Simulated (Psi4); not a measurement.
# C4H6F8O3Ru (SMILES [OH2]->[Ru]12(<-[OH2])(<-[OH2])(<-[C](F)(F)=[C]->1(F)F)<-[C](F)(F)=[C]->2(F)F) at B3LYP-D4/LANL2DZ (density fitting, core potential, Cartesian functions)

What is the energy difference between two shapes of C4H6F8O3Ru at B3LYP-D4/LANL2DZ (density fitting, core potential, Cartesian functions)? 

The calculation is run with Psi4 1.11.

2 further runs of the same task are left out: 1 that didn't finish, 1 set aside as unsound or not needed.

## Step 1: Starting point

C4H6F8O3Ru has 22 atoms, charge 0, and is taken as a singlet. SMILES: `[OH2]->[Ru]12(<-[OH2])(<-[OH2])(<-[C](F)(F)=[C]->1(F)F)<-[C](F)(F)=[C]->2(F)F`. Geometry: a GFN2-xTB relaxation, a rough one for these elements and not checked as a minimum. This is one conformer, not always the lowest.

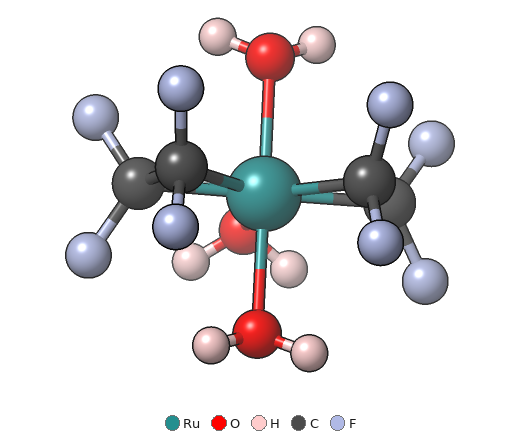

The structure, seen from a chosen angle (ruthenium teal, oxygen red, hydrogen pink, carbon dark grey, fluorine light blue).

## Step 2: The charge distribution at B3LYP-D4/LANL2DZ (density fitting, core potential, Cartesian functions)

The input, c4h6f8o3ru.xyz:

```xyz
22
C4H6F8O3Ru
Ru    -0.007920     0.080350    -0.032230
O      0.198890    -1.951800    -0.998540
H     -0.523020    -2.542400    -0.734650
H      1.024970    -2.384980    -0.735290
O     -0.212350     2.104720     0.843930
H     -1.048450     2.535600     0.616220
H      0.514720     2.696850     0.604590
O     -0.087470     1.066280    -2.219920
H     -0.822080     0.639160    -2.674640
H      0.723310     0.791710    -2.662790
C      1.521320    -0.336040     1.192180
F      1.784850    -1.661230     1.363620
F      1.618360     0.301870     2.368950
C      1.969930     0.286690    -0.021380
F      2.729500    -0.465070    -0.882310
F      2.519860     1.537070     0.057320
C     -1.443160    -0.627870     1.171550
F     -1.678420    -0.022360     2.346170
F     -1.446650    -1.979110     1.341260
C     -1.988160    -0.102050    -0.048540
F     -2.771590     1.017690     0.023020
F     -2.576440    -0.985070    -0.918530
```

The input, c4h6f8o3ru.py:

```python
import psi4

psi4.set_memory('3300 MB')
psi4.set_num_threads(1)
psi4.set_output_file('output.dat', False)

with open('c4h6f8o3ru.xyz') as f:
    atoms = ''.join(f.readlines()[2:])
geom = psi4.geometry('0 1\n' + atoms + '')

psi4.set_options(dict(basis='LANL2DZ', reference='rks', scf_type='mem_df'))

energy_value, wavefunction = psi4.energy("B3LYP-D4", return_wfn=True)
psi4.oeprop(wavefunction, "WIBERG_LOWDIN_INDICES", "MULTIPOLE(3)", "MAYER_INDICES")
print('E =', round(energy_value, 9))
```

Launch:

```bash
python c4h6f8o3ru.py
```

output.dat:

```text
[...]
    !!!  WARNING: ECP capability is in beta. Please check occupations closely.  !!!
[...]
  Running in c1 symmetry.
[...]
  Nuclear repulsion = 1669.213451318432590
[...]
  Multiplicity = 1
[...]
  Nalpha       = 71
  Nbeta        = 71
[...]
    Number of basis functions: 171
[...]
   @DF-RKS iter   1: -1273.22750008259322    7.37354e-01   9.34483e-03 ADIIS/DIIS
[...]
   @DF-RKS iter  11: -1274.33269611255696   -3.65303e-08   6.73876e-07 DIIS
[...]
    Orbital Energies [Eh]
    ---------------------
    Doubly Occupied:
       1A    -24.724808     2A    -24.724649     3A    -24.724559
       4A    -24.724477     5A    -24.723040     6A    -24.722833
       7A    -24.717770     8A    -24.717619     9A    -19.228295
      10A    -19.223654    11A    -19.216569    12A    -10.356208
      13A    -10.356196    14A    -10.338368    15A    -10.338323
      16A     -2.922005    17A     -1.820181    18A     -1.796020
      19A     -1.794397    20A     -1.283484    21A     -1.282020
      22A     -1.266330    23A     -1.265848    24A     -1.222546
      25A     -1.222069    26A     -1.211705    27A     -1.211437
      28A     -1.101810    29A     -1.097493    30A     -1.094361
      31A     -0.808739    32A     -0.789312    33A     -0.638821
      34A     -0.637849    35A     -0.620881    36A     -0.619717
[...]
  @DF-RKS Final Energy: -1274.33269611255696
   => Energetics <=
    Nuclear Repulsion Energy =           1669.2134513184325897
    One-Electron Energy =               -5127.5021973197344778
    Two-Electron Energy =                2300.2103299551808959
    DFT Exchange-Correlation Energy =    -116.2090449913972634
    Empirical Dispersion Energy =          -0.0452350750389654
    VV10 Nonlocal Energy =                  0.0000000000000000
    Total Energy =                      -1274.3326961125569596
[...]
 Multipole Moments:
 ------------------------------------------------------------------------------------
     Multipole            Electronic (a.u.)      Nuclear  (a.u.)        Total (a.u.)
 ------------------------------------------------------------------------------------
 L = 1.  Multiply by 2.5417464519 to convert [e a0] to [Debye]
 Dipole X            :         -0.5583355            0.5318104           -0.0265251
 Dipole Y            :          6.3195030           -5.8943727            0.4251303
 Dipole Z            :        -10.7494761            8.4797872           -2.2696889
 Magnitude           :                                                    2.3093132
 L = 2.  Multiply by 1.3450342976 to convert [e a0^2] to [Debye ang]
 Quadrupole XX       :      -1614.4294473         1526.6773159          -87.7521314
 Quadrupole XY       :        -80.7974535           78.4892023           -2.3082512
[...]
```

The script printed:

```text
E = -1274.332696113
```

It took 62 s on 1 thread of Intel Xeon Platinum 8488C (Sapphire Rapids), shared host; peak memory 2.4 GiB.

## Step 3: The distorted shape

The input, c4h6f8o3ru.in:

```
memory 3300 MB

molecule system {
  0 1
  Ru     0.00443708     0.13480739    -0.04154374
  O      0.41552810    -3.67953865    -1.93951474
  H     -0.95462161    -4.76150323    -1.38308866
  H      1.98527635    -4.58382362    -1.34943075
  O     -0.41765026     3.99934267     1.62360922
  H     -1.97884750     4.80470237     1.23589600
  H      0.98786189     5.11831187     1.13343694
  O     -0.14531994     2.01443104    -4.20854480
  H     -1.52692705     1.27583348    -5.08583693
  H      1.34837817     1.43921164    -4.98312086
  C      2.82298627    -0.62547478     2.23170797
  F      3.37626973    -3.14281297     2.56439048
  F      3.02963160     0.56409648     4.47483745
  C      3.70107019     0.51745426    -0.08756046
  F      5.11958555    -0.84225093    -1.65067388
  F      4.72664723     2.85383038     0.12322715
  C     -2.67368279    -1.22248840     2.22963494
  F     -3.17019132    -0.00703356     4.44428436
  F     -2.82813577    -3.72633772     2.55833579
  C     -3.77882108    -0.16535293    -0.09439749
  F     -5.25729934     1.89223379     0.05168023
  F     -4.84697554    -1.90532203    -1.68231545
  units au
}

set basis LANL2DZ
set reference rks
set scf_type mem_df

E, wfn = energy('b3lyp-d4', return_wfn=True)
oeprop(wfn, 'WIBERG_LOWDIN_INDICES', 'MULTIPOLE(3)', 'MAYER_INDICES', title='B3LYP-D4')
print_variables()
```

Launch:

```bash
psi4 -i c4h6f8o3ru.in -o c4h6f8o3ru.out -n 1
```

c4h6f8o3ru.out:

```text
[...]
    !!!  WARNING: ECP capability is in beta. Please check occupations closely.  !!!
[...]
  Running in c1 symmetry.
[...]
  Nuclear repulsion = 1671.708287219820932
[...]
  Multiplicity = 1
[...]
  Nalpha       = 71
  Nbeta        = 71
[...]
    Number of basis functions: 171
[...]
   @DF-RKS iter   1: -1273.25570600681976    7.79429e-01   9.19059e-03 DIIS/ADIIS
[...]
   @DF-RKS iter  11: -1274.31728100408895   -5.42429e-08   6.90624e-07 DIIS
[...]
    Orbital Energies [Eh]
    ---------------------
    Doubly Occupied:
       1A    -24.730109     2A    -24.728855     3A    -24.728298
       4A    -24.722855     5A    -24.720306     6A    -24.720248
       7A    -24.714903     8A    -24.709896     9A    -19.234104
      10A    -19.222353    11A    -19.214615    12A    -10.353547
      13A    -10.350961    14A    -10.337890    15A    -10.335116
      16A     -2.925410    17A     -1.824047    18A     -1.799960
      19A     -1.797475    20A     -1.293577    21A     -1.286468
      22A     -1.271389    23A     -1.267107    24A     -1.227944
      25A     -1.222328    26A     -1.211522    27A     -1.210217
      28A     -1.103472    29A     -1.098264    30A     -1.095102
      31A     -0.803480    32A     -0.779410    33A     -0.641343
      34A     -0.639449    35A     -0.620332    36A     -0.618143
[...]
  @DF-RKS Final Energy: -1274.31728100408895
   => Energetics <=
    Nuclear Repulsion Energy =           1671.7082872198209316
    One-Electron Energy =               -5132.3630385819251387
    Two-Electron Energy =                2302.6173023410001406
    DFT Exchange-Correlation Energy =    -116.2345668310810964
    Empirical Dispersion Energy =          -0.0452651519036438
    VV10 Nonlocal Energy =                  0.0000000000000000
    Total Energy =                      -1274.3172810040889544
[...]
 Multipole Moments:
 ------------------------------------------------------------------------------------
     Multipole            Electronic (a.u.)      Nuclear  (a.u.)        Total (a.u.)
 ------------------------------------------------------------------------------------
 L = 1.  Multiply by 2.5417464519 to convert [e a0] to [Debye]
 Dipole X            :          0.1568236           -0.1319511            0.0248725
 Dipole Y            :          5.9413662           -5.5172534            0.4241128
 Dipole Z            :        -10.4612198            8.1106649           -2.3505549
 Magnitude           :                                                    2.3886395
 L = 2.  Multiply by 1.3450342976 to convert [e a0^2] to [Debye ang]
 Quadrupole XX       :      -1607.7121655         1520.2000233          -87.5121422
 Quadrupole XY       :        -81.1677901           78.5165297           -2.6512604
[...]
```

Wall time 59 s (1 thread of Intel Xeon Platinum 8488C (Sapphire Rapids), shared host); peak memory 2.4 GiB.

## Step 4: What came out

At B3LYP-D4/LANL2DZ (density fitting, core potential, Cartesian functions):

| quantity | value |
| --- | --- |
| first shape: total energy | -1274.33270 Eh |
| first shape: dipole moment | 5.87 D |
| first shape: HOMO energy | -6.52 eV |
| first shape: LUMO energy | -1.84 eV |
| first shape: HOMO–LUMO gap | 4.68 eV |
| first shape: dispersion energy | -118.76 kJ/mol |
| distorted shape: total energy | -1274.31728 Eh |
| distorted shape: dipole moment | 6.07 D |
| distorted shape: HOMO energy | -6.30 eV |
| distorted shape: LUMO energy | -1.95 eV |
| distorted shape: HOMO–LUMO gap | 4.35 eV |
| distorted shape: dispersion energy | -118.84 kJ/mol |
| energy change with the atoms displaced | 0.419 eV |

With the atoms displaced the energy rises by 0.42 eV (40.5 kJ/mol). The first shape isn't relaxed at this level, so the change isn't measured from a minimum.
